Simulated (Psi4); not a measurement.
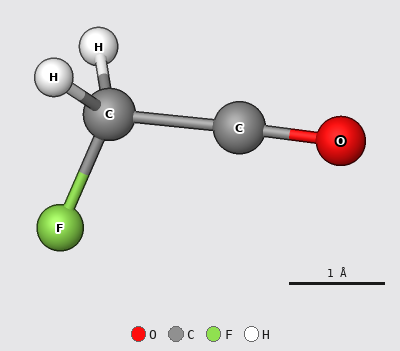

Figure 1. The structure as given in the input (ball-and-stick view, seen at a tilt). Bond lengths as drawn: C–C 1.42 Å, C–F 1.35 Å, C–H 1.11 Å and C–O 1.11 Å.

## Run report: C$_{2}$H$_{2}$FO (charge +1), single-point calculation

System: C$_{2}$H$_{2}$FO, charge +1, SMILES [O+]#CCF.
Method: QCISD/pcseg-0, RHF, DKH3 (Psi4 1.11).

The geometry comes from this level: GFN2-xTB.

## The program's output
```
Relativistic analytic gradients are not implemented yet, re-routing to finite differences.

   => Loading Basis Set <=

    Name: PCSEG-0
    Role: ORBITAL
    Keyword: BASIS

         ---------------------------------------------------------
                                   SCF
                              RHF Reference
                        1 Threads,   1525 MiB Core
         ---------------------------------------------------------

  ==> Geometry <==

    Molecular point group: c1
    Full point group: C1

    Geometry (in Angstrom), charge = 1, multiplicity = 1:

       Center              X                  Y                   Z               Mass
    ------------   -----------------  -----------------  -----------------  -----------------
         O           -1.246293316778    -1.139481414295     0.564901024033    15.994914619570
         C           -0.591783316778    -0.267921414295     0.363891024033    12.000000000000
         C            0.269496683222     0.823898585705     0.084331024033    12.000000000000
         F            1.228586683222     0.456778585705    -0.794108975967    18.998403162730
         H            0.761676683222     1.180368585705     1.018611024033     1.007825032230
         H           -0.304643316778     1.673418585705    -0.351238975967     1.007825032230

  Running in c1 symmetry.

  Rotational constants: A =      1.21018  B =      0.16073  C =      0.14592 [cm^-1]
  Rotational constants: A =  36280.30275  B =   4818.69267  C =   4374.56976 [MHz]
  Nuclear repulsion =  108.357207028323501

  Charge       = 1
  Multiplicity = 1
  Electrons    = 30
  Nalpha       = 15
  Nbeta        = 15

  ==> Algorithm <==

  SCF Algorithm Type is CD.
  DIIS enabled.
  MOM disabled.
  Fractional occupation disabled.
  Guess Type is SAD.
  Energy threshold   = 1.00e-08
  Density threshold  = 1.00e-08
  Integral threshold = 1.00e-12

  ==> Primary Basis <==

  Basis Set: PCSEG-0
    Blend: PCSEG-0
    Number of shells: 24
    Number of basis functions: 40
    Number of Cartesian functions: 40
    Spherical Harmonics?: true
    Max angular momentum: 1

   => Loading Basis Set <=

    Name: (PCSEG-0 AUX)
    Role: DECON
    Keyword: BASIS_RELATIVISTIC

  ==> Integral Setup <==

  ==> CDJK: Cholesky-decomposed J/K Matrices <==

    J tasked:                     Yes
    K tasked:                     Yes
    wK tasked:                     No
    Integrals threads:              1
    Memory [MiB]:                1144
    Algorithm:                   Core
    Integral Cache:              NONE
    Schwarz Cutoff:             1E-12
    Cholesky tolerance:      1.00E-04
    No. Cholesky vectors:         166

    Computing 3-order Douglas-Kroll-Hess integrals.
    Adding Douglas-Kroll-Hess corrections to the potential integrals.
  Minimum eigenvalue in the overlap matrix is 2.4985565801E-03.
  Reciprocal condition number of the overlap matrix is 5.6958643072E-04.
    Using symmetric orthogonalization.

  ==> Pre-Iterations <==

  SCF Guess: Superposition of Atomic Densities via on-the-fly atomic UHF (no occupation information).

   -------------------------
    Irrep   Nso     Nmo
   -------------------------
     A         40      40
   -------------------------
    Total      40      40
   -------------------------

  ==> Iterations <==

                        Total Energy        Delta E     RMS |[F,P]|

   @RHF iter SAD:  -250.03263661756665   -2.50033e+02   0.00000e+00
   @RHF iter   1:  -250.12373715521045   -9.11005e-02   1.12782e-02 ADIIS/DIIS/SHIFT
   @RHF iter   2:  -250.17507382817152   -5.13367e-02   7.59137e-03 ADIIS/DIIS
   @RHF iter   3:  -250.23157499417269   -5.65012e-02   1.75526e-03 ADIIS/DIIS
   @RHF iter   4:  -250.23409219701102   -2.51720e-03   5.90406e-04 ADIIS/DIIS
   @RHF iter   5:  -250.23446404587798   -3.71849e-04   2.45369e-04 ADIIS/DIIS
   @RHF iter   6:  -250.23452374951691   -5.97036e-05   4.80711e-05 DIIS
   @RHF iter   7:  -250.23452769170109   -3.94218e-06   1.02997e-05 DIIS
   @RHF iter   8:  -250.23452783606740   -1.44366e-07   2.82802e-06 DIIS
   @RHF iter   9:  -250.23452785616823   -2.01008e-08   1.19908e-06 DIIS
   @RHF iter  10:  -250.23452786237041   -6.20219e-09   4.70874e-07 DIIS
   @RHF iter  11:  -250.23452786330196   -9.31550e-10   1.46133e-07 DIIS
   @RHF iter  12:  -250.23452786335349   -5.15286e-11   3.30977e-08 DIIS
   @RHF iter  13:  -250.23452786335508   -1.59162e-12   6.73528e-09 DIIS
  Energy and wave function converged.

  ==> Post-Iterations <==

    Orbital Energies [Eh]
    ---------------------

    Doubly Occupied:

       1A    -26.584750     2A    -21.065429     3A    -11.780851
       4A    -11.656221     5A     -1.917136     6A     -1.882925
       7A     -1.372798     8A     -1.104267     9A     -1.050793
      10A     -1.028704    11A     -1.003585    12A     -0.960207
      13A     -0.934191    14A     -0.861568    15A     -0.809954

    Virtual:

      16A     -0.210246    17A     -0.186016    18A     -0.050613
      19A      0.035396    20A      0.037558    21A      0.130845
      22A      0.250364    23A      0.538871    24A      0.595867
      25A      0.642096    26A      0.660855    27A      0.736760
      28A      0.745358    29A      0.826754    30A      0.891409
      31A      0.892591    32A      0.960786    33A      1.233249
      34A      1.516727    35A      1.526353    36A      1.628602
      37A      1.929581    38A      2.050012    39A      2.077171
      40A      2.440724

    Final Occupation by Irrep:
              A
    DOCC [    15 ]
    NA   [    15 ]
    NB   [    15 ]

  @RHF Final Energy:  -250.23452786335508

   => Energetics <=

    Nuclear Repulsion Energy =            108.3572070283235007
    One-Electron Energy =                -549.1567093936293986
    Two-Electron Energy =                 190.5649745019508146
    Total Energy =                       -250.2345278633550834

Computation Completed

Properties will be evaluated at   0.000000,   0.000000,   0.000000 [a0]

Properties computed using the SCF density matrix

 Multipole Moments:

 ------------------------------------------------------------------------------------
     Multipole            Electronic (a.u.)      Nuclear  (a.u.)        Total (a.u.)
 ------------------------------------------------------------------------------------

 L = 1.  Multiply by 2.5417464519 to convert [e a0] to [Debye]
 Dipole X            :         -0.1181095           -0.7365261           -0.8546355
 Dipole Y            :         -1.3340097            2.2389591            0.9049494
 Dipole Z            :         -0.3894080            1.3774814            0.9880733
 Magnitude           :                                                    1.5892213

 ------------------------------------------------------------------------------------

	total time  =          0 seconds =       0.00 minutes
   => Loading Basis Set <=

    Name: (PCSEG-0 AUX)
    Role: DECON
    Keyword: BASIS_RELATIVISTIC

 MINTS: Wrapper to libmints.

   Calculation information:
      Number of threads:                 1
      Number of atoms:                   6
      Number of AO shells:              24
      Number of SO shells:              24
      Number of primitives:             42
      Number of atomic orbitals:        40
      Number of basis functions:        40

      Number of irreps:                  1
      Integral cutoff                 1.00e-12
      Number of functions per irrep: [  40 ]

 OEINTS: Overlap, kinetic, potential, dipole, and quadrupole integrals
         stored in file 35.

      Computing two-electron integrals...done
      Computed 308148 non-zero two-electron integrals.
        Stored in file 33.

   => Loading Basis Set <=

    Name: (PCSEG-0 AUX)
    Role: DECON
    Keyword: BASIS_RELATIVISTIC

        ==> Transform all two-electron integrals <==

	Presorting SO-basis two-electron integrals.
	Sorting File: SO Ints (nn|nn) nbuckets = 1
	Constructing frozen core operators
	Starting first half-transformation.
	Sorting half-transformed integrals.
	First half integral transformation complete.
	Starting second half-transformation.
	Two-electron integral transformation complete.

	total time  =          0 seconds =       0.00 minutes

        **********************************************************
        *                                                        *
        *                   CCSD Integral Sort                   *
        *                                                        *
        **********************************************************

        CC integral sort will use                      5.36 mb

        Number of (ab|cd) temporary files:                2
        Number of (ab|ci) temporary files:                3
        Starting temporary file number:                 270

        Initial sort........done.

        Sort (IJ|KL)........done.
        Sort (IJ|KA) 1/2....done.
        Sort (IJ|KA) 2/2....done.
        Sort (IA|JB)........done.
        Sort (IJ|AB)........done.
        Sort (IA|BC) 1/3....done.
        Sort (IA|BC) 2/3....done.
        Sort (IA|BC) 3/3....done.
        Sort (AB|CD) 1/2....done.
        Sort (AB|CD) 2/2....done.

	total time  =          0 seconds =       0.00 minutes

        *****************************************************
        *                                                   *
        *                       QCISD                       *
        *                                                   *
        *****************************************************

  ==> Input parameters <==

        Freeze core orbitals?                  no
        Use frozen natural orbitals?           no
        r_convergence:                  1.000e-07
        e_convergence:                  1.000e-06
        Number of DIIS vectors:                 8
        Number of frozen core orbitals:         0
        Number of active occupied orbitals:    15
        Number of active virtual orbitals:     25
        Number of frozen virtual orbitals:      0

  ==> Memory <==

        available memory =                           1525.88 mb
        minimum memory requirements for QCISD =         3.24 mb

  ==> Define tiling <==

        v(ab,cd) diagrams will be evaluated in   1 blocks.
        v(ab,ci) diagrams will be evaluated in   1 blocks over ov2.
        v(ab,ci) diagrams will be evaluated in   1 blocks over ov.

  Allocate cpu memory (     5.03 mb).....done.
  Initialize cpu memory..................done.

  ==> MP4(SDQ) <==

        1st-order doubles amplitudes...............done.
        MP2 energy.................................done.
        MP3 energy.................................done.
        2nd-order singles and doubles amplitudes...done.
        MP4(SD)....................................done.
        MP4(Q).....................................done.

  Begin singles and doubles quadratic ci iterations

   Iter  DIIS          Energy       d(Energy)          |d(T)|     time
      0   0 1   -0.4483794711   -0.4483794711    0.0339226429        0
      1   1 1   -0.4462922155    0.0020872556    0.0146720409        0
      2   2 1   -0.4487186194   -0.0024264038    0.0070911354        0
      3   3 1   -0.4499682191   -0.0012495997    0.0031923667        0
      4   4 1   -0.4498908648    0.0000773543    0.0005724974        0
      5   5 1   -0.4498471482    0.0000437166    0.0003084482        0
      6   6 1   -0.4498641409   -0.0000169927    0.0001036745        0
      7   7 1   -0.4498648531   -0.0000007122    0.0000552218        0
      8   8 1   -0.4498627569    0.0000020962    0.0000174493        0
      9   8 2   -0.4498633362   -0.0000005793    0.0000063298        0
     10   8 3   -0.4498628484    0.0000004877    0.0000029931        0
     11   8 4   -0.4498628073    0.0000000412    0.0000008139        0
     12   8 5   -0.4498628293   -0.0000000220    0.0000003520        0
     13   8 6   -0.4498628109    0.0000000184    0.0000001182        0
     14   8 7   -0.4498628077    0.0000000032    0.0000000529        0

  QCISD iterations converged!

        T1 diagnostic:                         0.013497079713
        D1 diagnostic:                         0.046444479064

        OS MP2 correlation energy:            -0.328689235356
        SS MP2 correlation energy:            -0.116128304644
        MP2 correlation energy:               -0.444817540000
      * MP2 total energy:                   -250.679345403355

        OS MP2.5 correlation energy:          -0.330050415319
        SS MP2.5 correlation energy:          -0.105195352728
        MP2.5 correlation energy:             -0.435245768046
      * MP2.5 total energy:                 -250.669773631401

        OS MP3 correlation energy:            -0.331411595281
        SS MP3 correlation energy:            -0.094262400811
        MP3 correlation energy:               -0.425673996093
      * MP3 total energy:                   -250.660201859448

        OS MP4(SDQ) correlation energy:       -0.352526418853
        SS MP4(SDQ) correlation energy:       -0.095184855626
        MP4(SDQ) correlation energy:          -0.450336939520
      * MP4(SDQ) total energy:              -250.684864802876

        OS QCISD correlation energy:          -0.355706868365
        SS QCISD correlation energy:          -0.094155939312
        QCISD correlation energy:             -0.449862807677
      * QCISD total energy:                 -250.684390671032

  Total time for QCISD iterations:       0.44 s (user)
                                         0.29 s (system)
                                            0 s (total)

  Time per iteration:                    0.03 s (user)
                                         0.02 s (system)
                                         0.00 s (total)

	total time  =          1 seconds =       0.02 minutes
```

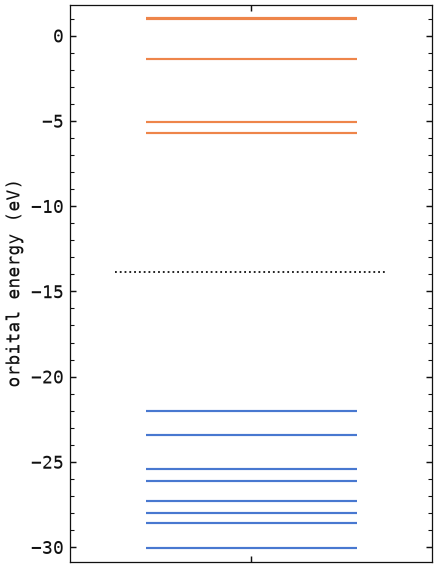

Figure 2. Orbital energies near the frontier (SCF reference); the dotted line parts filled from empty levels, and levels within 0.02 eV of each other stand side by side. Highest filled −22.04 eV, lowest empty −5.72 eV, 16.32 eV apart.

This output came from the following input.

## Input (run_ase.py)
```python
import numpy as np
from ase.calculators.psi4 import Psi4
from ase.io import read

atoms = read('c2h2fo.xyz')
calc = Psi4(atoms=atoms, method='qcisd', basis='pcseg-0', memory='1600MB', num_threads=1, charge=1, multiplicity=1, label='calc')
calc.psi4.set_options({'scf_type': 'cd', 'level_shift': 5.0, 'maxiter': 100, 'relativistic': 'dkh', 'dkh_order': 3})
atoms.calc = calc

print(f'energy: {atoms.get_potential_energy():.6f} eV')
```

## File c2h2fo.xyz
```
6
C2H2FO
O     -1.265800    -1.593990     0.417170
C     -0.611290    -0.722430     0.216160
C      0.249990     0.369390    -0.063400
F      1.209080     0.002270    -0.941840
H      0.742170     0.725860     0.870880
H     -0.324150     1.218910    -0.498970
```

Run as:
```bash
python run_ase.py
```

## Results in brief

```csv
quantity,value
outcome,converged
total energy,−250.684391 hartree
SCF energy,−250.234528 hartree
MP2 energy,−250.679345 hartree
correlation energy,−0.449863 hartree
basis functions,40
T1 diagnostic,0.013
HOMO of the SCF reference,−22.04 eV
LUMO of the SCF reference,−5.72 eV
hardware,"1 thread of Intel Xeon (Granite Rapids), 128 GiB of memory available, shared host"
wall time,3.3 s
peak memory,0.21 GiB
```

## Notes

Settings chosen away from the usual ones: level_shift set to 5.0.
